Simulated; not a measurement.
**Run report: CH7BOSi, molecular dynamics (part 2 of 2)**

CH7BOSi; RKS PBE/6-31G*. The geometry comes from this level: PBE0-D4/def2-TZVP.

### Trajectory as extended XYZ, continued
```
11
Properties=species:S:1:pos:R:3:forces:R:3 step=8 time_fs=16.0 energy=-11742.99956 temperature=309.6
C    -1.2514    0.9894    0.2615   -0.1745   0.3909  -0.8957
B    -0.2342   -0.2061    0.4704   -0.0493   0.5833  -0.4451
O    -0.5176   -0.9653    1.5391   -0.1688  -1.1752   0.9565
Si    1.3190   -0.4814   -0.8371   -0.6302   1.0126  -0.3553
H    -0.6923    1.8893   -0.1067   -0.4525  -0.1431   0.4082
H    -2.0153    0.7939   -0.5540    0.6374  -0.0871   0.5046
H    -1.8440    1.1907    1.1848    0.3891   0.1167  -0.2718
H     0.0533   -1.7565    1.6107    0.0647   0.1180   0.1175
H     2.2436   -1.6134   -0.9327    0.3652  -0.6455   0.2450
H     2.1135    0.7784   -1.0182    0.1912   0.0647   0.2687
H     0.5618   -0.4433   -2.1125   -0.1723  -0.2353  -0.5325
11
Properties=species:S:1:pos:R:3:forces:R:3 step=9 time_fs=18.0 energy=-11742.92311 temperature=277.0
C    -1.2417    0.9956    0.2537    0.1358  -0.0380  -1.8382
B    -0.2385   -0.2131    0.4821    0.2269   0.8370  -0.8479
O    -0.5254   -0.9718    1.5460   -1.7074   0.8731   0.7787
Si    1.3218   -0.4785   -0.8434   -0.4131   1.4473   0.1109
H    -0.7295    1.9141   -0.1450   -0.3991  -0.3776   0.4598
H    -2.0512    0.7622   -0.5164    0.8403  -0.0143   0.5006
H    -1.7867    1.1636    1.1663   -0.3106   0.5119   0.8465
H     0.0354   -1.7110    1.6247    1.5568  -1.9576   0.3465
H     2.2371   -1.6048   -0.9574    0.5125  -0.7834   0.2355
H     2.1470    0.8077   -0.9796   -0.1621  -0.3905   0.2073
H     0.5448   -0.4697   -2.0882   -0.2798  -0.1079  -0.8000
11
Properties=species:S:1:pos:R:3:forces:R:3 step=10 time_fs=20.0 energy=-11743.02427 temperature=332.3
C    -1.2316    1.0017    0.2401    0.0430  -0.5288  -0.7089
B    -0.2420   -0.2170    0.4907    0.5572   0.8455  -1.0438
O    -0.5373   -0.9762    1.5548    0.0189  -1.2329   0.9771
Si    1.3241   -0.4736   -0.8495   -0.1971   1.1071   0.0695
H    -0.7820    1.9245   -0.1656    0.0100  -0.0280   0.2025
H    -2.0550    0.7300   -0.4596    0.3167  -0.1104  -0.0588
H    -1.7412    1.1562    1.1803   -0.2906   0.5696   0.7411
H     0.0770   -1.7405    1.6518   -0.2401   0.3313   0.0212
H     2.2502   -1.6262   -0.9732    0.1988  -0.3547   0.2683
H     2.1743    0.8221   -0.9331   -0.3565  -0.6072   0.0793
H     0.5171   -0.5001   -2.0945   -0.0604   0.0086  -0.5476
11
Properties=species:S:1:pos:R:3:forces:R:3 step=11 time_fs=22.0 energy=-11742.97621 temperature=308.3
C    -1.2214    1.0061    0.2241   -0.2277  -0.7430   1.5478
B    -0.2435   -0.2180    0.4956    0.7382   0.6351  -0.8629
O    -0.5491   -0.9836    1.5659    1.0210  -1.9114   0.7745
Si    1.3260   -0.4672   -0.8555   -0.1977   0.2954  -0.2116
H    -0.8341    1.9338   -0.1785    0.3971   0.4218  -0.1622
H    -2.0466    0.6936   -0.4051   -0.4714  -0.2792  -0.6469
H    -1.7069    1.1706    1.2226    0.1965   0.3523  -0.4210
H     0.1095   -1.7573    1.6798   -1.1972   1.3877  -0.2119
H     2.2709   -1.6611   -0.9786   -0.2345   0.2246   0.3040
H     2.1880    0.8132   -0.8835   -0.3410  -0.5117  -0.0674
H     0.4871   -0.5303   -2.1218    0.3167   0.1283  -0.0424
11
Properties=species:S:1:pos:R:3:forces:R:3 step=12 time_fs=24.0 energy=-11742.96470 temperature=286.5
C    -1.2119    1.0081    0.2131   -0.5685  -0.4552   2.1004
B    -0.2424   -0.2167    0.4975    0.7104   0.2848  -0.4165
O    -0.5585   -0.9956    1.5789    0.2981  -0.2782  -0.0025
Si    1.3277   -0.4604   -0.8619   -0.4371  -0.5889  -0.3644
H    -0.8710    1.9593   -0.1976    0.3711   0.0615  -0.2271
H    -2.0563    0.6465   -0.3753   -0.3578  -0.0942  -0.4701
H    -1.6651    1.1984    1.2488    0.2995   0.1466  -0.9950
H     0.0961   -1.7210    1.6997   -0.2899   0.2298  -0.0827
H     2.2826   -1.6875   -0.9725   -0.4903   0.5827   0.3041
H     2.1886    0.7847   -0.8365   -0.1246  -0.1299  -0.1844
H     0.4693   -0.5555   -2.1507    0.5893   0.2412   0.3383
11
Properties=species:S:1:pos:R:3:forces:R:3 step=13 time_fs=26.0 energy=-11742.87536 temperature=231.3
C    -1.2042    1.0087    0.2089   -0.9080  -0.1286   1.0781
B    -0.2387   -0.2143    0.4978    0.5788  -0.1014   0.0290
O    -0.5671   -1.0082    1.5919   -1.3659   2.2496  -0.9900
Si    1.3288   -0.4544   -0.8687   -0.7887  -1.2275  -0.2635
H    -0.8937    1.9871   -0.2254    0.1988  -0.7067  -0.1028
H    -2.0797    0.5958   -0.3635    0.3784   0.3692   0.1008
H    -1.6118    1.2319    1.2368   -0.0331   0.0867  -0.5887
H     0.0717   -1.6759    1.7165    1.5951  -1.8395   0.2797
H     2.2756   -1.6915   -0.9546   -0.4918   0.6078   0.2690
H     2.1844    0.7513   -0.7966    0.1893   0.3693  -0.2446
H     0.4739   -0.5715   -2.1666    0.6472   0.3212   0.4330
11
Properties=species:S:1:pos:R:3:forces:R:3 step=14 time_fs=28.0 energy=-11742.89618 temperature=228.8
C    -1.1995    1.0088    0.2081   -0.7252  -0.2753  -0.1776
B    -0.2330   -0.2124    0.4983    0.4767  -0.4017   0.2931
O    -0.5791   -1.0155    1.6025    0.5782   0.7120  -0.9885
Si    1.3288   -0.4501   -0.8759   -1.0062  -1.2159   0.1167
H    -0.9088    1.9879   -0.2571    0.2020  -0.9522  -0.1192
H    -2.0885    0.5592   -0.3479    0.6551   0.6069   0.3461
H    -1.5597    1.2687    1.2024   -0.5593   0.2210   0.4990
H     0.1083   -1.7012    1.7439   -0.2178   0.0462  -0.1213
H     2.2497   -1.6723   -0.9265   -0.2379   0.2865   0.2162
H     2.1874    0.7320   -0.7660    0.3536   0.6256  -0.2670
H     0.5034   -0.5752   -2.1660    0.4808   0.3468   0.2025
11
Properties=species:S:1:pos:R:3:forces:R:3 step=16 time_fs=32.0 energy=-11742.92358 temperature=252.8
C    -1.1955    1.0054    0.2053    0.2183  -0.3951   1.4908
B    -0.2172   -0.2132    0.5030   -0.1067  -0.4993   0.6665
O    -0.5956   -1.0270    1.6165    1.2327   0.7492  -1.3564
Si    1.3249   -0.4454   -0.8889   -0.4905   0.4112   1.3564
H    -0.9091    1.8974   -0.3432    0.5251   0.0908  -0.5416
H    -2.0496    0.5484   -0.2850   -0.7498  -0.0819  -0.3167
H    -1.5249    1.3685    1.2030   -0.2875  -0.0859  -0.1668
H     0.1119   -1.7037    1.7744   -0.5456   0.2986  -0.1907
H     2.1872   -1.6225   -0.8473    0.5209  -0.7099   0.1289
H     2.2279    0.7572   -0.7364   -0.1363  -0.0275  -0.3071
H     0.6044   -0.5439   -2.1605   -0.1807   0.2498  -0.7632
11
Properties=species:S:1:pos:R:3:forces:R:3 step=17 time_fs=34.0 energy=-11742.91676 temperature=266.1
C    -1.1932    1.0015    0.2086    0.2882   0.0816   1.7728
B    -0.2092   -0.2163    0.5087   -0.5232  -0.3912   0.7056
O    -0.5987   -1.0312    1.6191   -0.6335   2.7240  -1.8967
Si    1.3216   -0.4429   -0.8930   -0.0598   0.6030   1.4448
H    -0.8818    1.8460   -0.4137    0.3487  -0.0182  -0.1990
H    -2.0556    0.5478   -0.2632   -0.8411  -0.2029  -0.3275
H    -1.5316    1.4198    1.2126    0.0767  -0.3137  -0.8869
H     0.0664   -1.6711    1.7749    1.4935  -1.7277   0.3297
H     2.1795   -1.6302   -0.7996    0.4268  -0.5725   0.0578
H     2.2466    0.7768   -0.7389   -0.3693  -0.3648  -0.2866
H     0.6507   -0.5127   -2.1926   -0.2071   0.1824  -0.7141
11
Properties=species:S:1:pos:R:3:forces:R:3 step=18 time_fs=36.0 energy=-11743.04253 temperature=342.4
C    -1.1900    0.9979    0.2175   -0.1962   0.0745   0.3174
B    -0.2031   -0.2209    0.5169   -0.7820  -0.2563   0.5218
O    -0.6032   -1.0288    1.6171    0.8911   1.0903  -1.3248
Si    1.3183   -0.4394   -0.8952    0.1994   0.1640   0.9985
H    -0.8413    1.7940   -0.4918   -0.0521  -0.4433   0.4917
H    -2.0937    0.5394   -0.2538    0.1161   0.1689   0.1324
H    -1.5354    1.4590    1.1882    0.1600  -0.1646  -0.6906
H     0.0781   -1.7047    1.7880    0.0092  -0.2639  -0.0316
H     2.1882   -1.6597   -0.7497    0.0331  -0.0207  -0.0769
H     2.2512    0.7823   -0.7524   -0.3922  -0.4458  -0.2174
H     0.6890   -0.4745   -2.2521    0.0136   0.0969  -0.1207
11
Properties=species:S:1:pos:R:3:forces:R:3 step=19 time_fs=38.0 energy=-11742.98437 temperature=312.7
C    -1.1875    0.9945    0.2275   -0.2954  -0.5057  -1.3237
B    -0.1997   -0.2263    0.5269   -0.9113  -0.0463   0.2054
O    -0.6056   -1.0237    1.6119    2.1037  -0.5573  -0.5918
Si    1.3152   -0.4358   -0.8959    0.2179  -0.4420   0.4725
H    -0.8027    1.7249   -0.5510   -0.3144  -0.4310   0.8536
H    -2.1275    0.5375   -0.2394    0.7728   0.3501   0.3764
H    -1.5331    1.4919    1.1374   -0.0067   0.3395   0.2144
H     0.0901   -1.7484    1.7998   -1.2487   1.1037  -0.3979
H     2.1982   -1.6900   -0.7027   -0.3049   0.4646  -0.2270
H     2.2407    0.7708   -0.7742   -0.2056  -0.2534  -0.1036
H     0.7278   -0.4326   -2.3162    0.1926  -0.0221   0.5218
11
Properties=species:S:1:pos:R:3:forces:R:3 step=20 time_fs=40.0 energy=-11742.97564 temperature=298.3
C    -1.1859    0.9894    0.2333   -0.0627  -0.9642  -1.5060
B    -0.1996   -0.2319    0.5377   -0.9493   0.2743  -0.1631
O    -0.6030   -1.0201    1.6053    1.4361  -0.4183  -0.2580
Si    1.3124   -0.4328   -0.8960    0.0441  -0.9399   0.1804
H    -0.7762    1.6394   -0.5776   -0.2565   0.1074   0.5580
H    -2.1316    0.5489   -0.2106    0.5841   0.1338   0.2237
H    -1.5311    1.5379    1.0948   -0.0183   0.6046   0.6690
H     0.0543   -1.7498    1.7965   -0.6682   0.5743  -0.2619
H     2.1964   -1.7026   -0.6644   -0.4224   0.6510  -0.3360
H     2.2223    0.7496   -0.8000    0.1175   0.1307   0.0373
H     0.7740   -0.3916   -2.3603    0.1956  -0.1537   0.8568
```

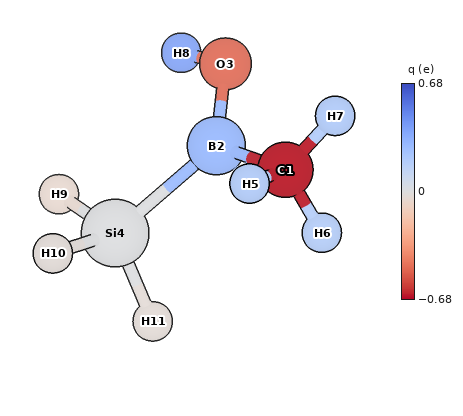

**Figure 1.** Mulliken charges, as the colour of each atom (ball-and-stick view, seen at a tilt; atoms are numbered from 1 in the order of the input). By element: C −0.64, B +0.30, O −0.49, Si +0.01 and H −0.06 to +0.41 e.

This output came from the following input.

### The input
```yaml
crystal:
  periodic: [false, false, false]
  atoms:
    - {symbol: C, position_ang: [-1.269650, 1.015569, 0.267924]}
    - {symbol: B, position_ang: [-0.263086, -0.166181, 0.454359]}
    - {symbol: O, position_ang: [-0.447803, -0.991239, 1.518119]}
    - {symbol: Si, position_ang: [1.286012, -0.483426, -0.841485]}
    - {symbol: H, position_ang: [-0.739503, 1.974683, 0.265081]}
    - {symbol: H, position_ang: [-1.760924, 0.951813, -0.709553]}
    - {symbol: H, position_ang: [-2.037767, 1.043039, 1.044476]}
    - {symbol: H, position_ang: [0.199811, -1.697740, 1.582393]}
    - {symbol: H, position_ang: [2.093437, -1.677381, -0.444656]}
    - {symbol: H, position_ang: [2.207998, 0.687303, -0.885100]}
    - {symbol: H, position_ang: [0.797077, -0.713540, -2.230859]}
basis:
  gaussian: {orbitals: "6-31G*"}
hamiltonian: {xc: {name: PBE}}
md: {timestep: 2 fs, n_steps: 20, ensemble: nve, temperature: 500, initial_velocities: maxwell_boltzmann, seed: 12}
```

Run as:
```bash
dft run in.yaml --threads 2 --pin off --events-out ev --progress --plain --max-ram 4352MiB
```

### Key numbers

| quantity | value |
| --- | --- |
| outcome | finished |
| mean temperature over the second half | 280 K |
| trajectory | 20 steps, 40 fs |
| ensemble | nve |
| temperature in the input | 500 K |
| time step | 2 fs |
| potential energy (last step) | −11742.9757 eV |
| SCF solution under orbital rotations (last step) | stable |
| largest force (length of the vector) (last step) | 1.789 eV/Å |
| dipole moment (last step) | 1.02 D |
| hardware | 2 threads of Intel Xeon @ 2.50GHz, 15 GiB of memory available, shared host |
| wall time | 30 s (CPU time 57 s) |
| peak memory | 0.13 GiB |

### Notes

So short a trajectory is not equilibrated.
